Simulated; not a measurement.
```yaml
atoms:
  - { symbol: C, position_ang: [-0.8665, -0.8069, 0.0828] }
  - { symbol: O, position_ang: [-0.6633, 0.5688, -0.2027] }
  - { symbol: C, position_ang: [0.6010, 0.9957, -0.1619] }
  - { symbol: N, position_ang: [1.6699, 0.3978, 0.0870] }
  - { symbol: Br, position_ang: [0.6279, 2.8438, -0.5723] }
  - { symbol: H, position_ang: [-1.9386, -0.9696, 0.0040] }
  - { symbol: H, position_ang: [-0.5321, -1.0493, 1.0954] }
  - { symbol: H, position_ang: [-0.3455, -1.4376, -0.6429] }
  - { symbol: H, position_ang: [1.5356, -0.5888, 0.2933] }
```

Geometry: PBE0-D4/def2-TZVP.

Level of theory: RKS PBE0-D4/def2-TZVPP.

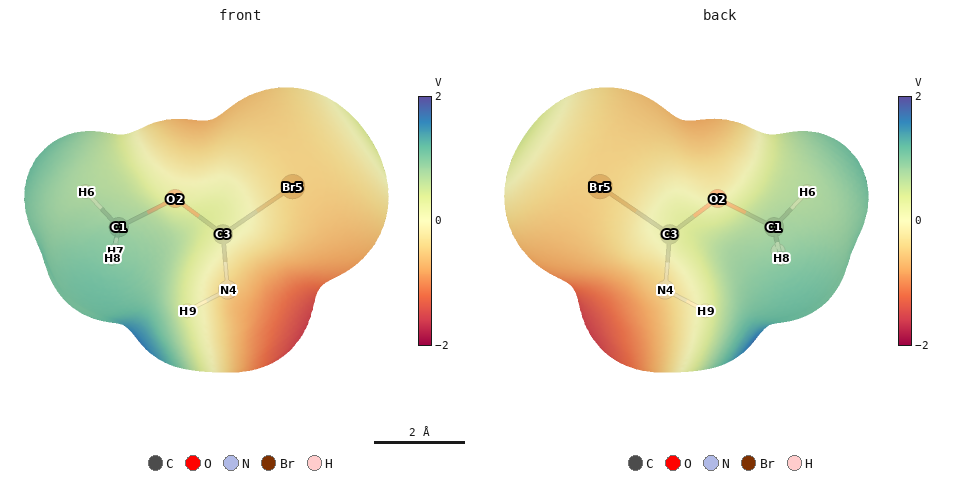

C₂H₄BrNO (SMILES COC(=N)Br). The electrostatic potential painted on the density surface at 0.001 e/bohr³, seen from the front and from behind; the colour scale runs from red (negative) to blue (positive).

**Where is the surface potential most negative and most positive?**

The most negative region (about −1.6 V) lies over N4, the most positive (about +1.6 V) over H9. Br5 shows a σ-hole: about +0.5 V at the tip opposite its bond, against about −0.6 V on its flanks. N4 is a likely acceptor of a hydrogen bond.

Cost: the PBE0-D4/def2-TZVPP single point behind this (9 atoms in its input) needed 1.9 s of wall time on 4 threads of Intel Xeon Platinum 8488C. Command: `dft run in.yaml --threads 4 --pin off --events-out ev --progress --plain --max-ram 10444MiB`. The host was shared, so the time is rough. The program was a development build.
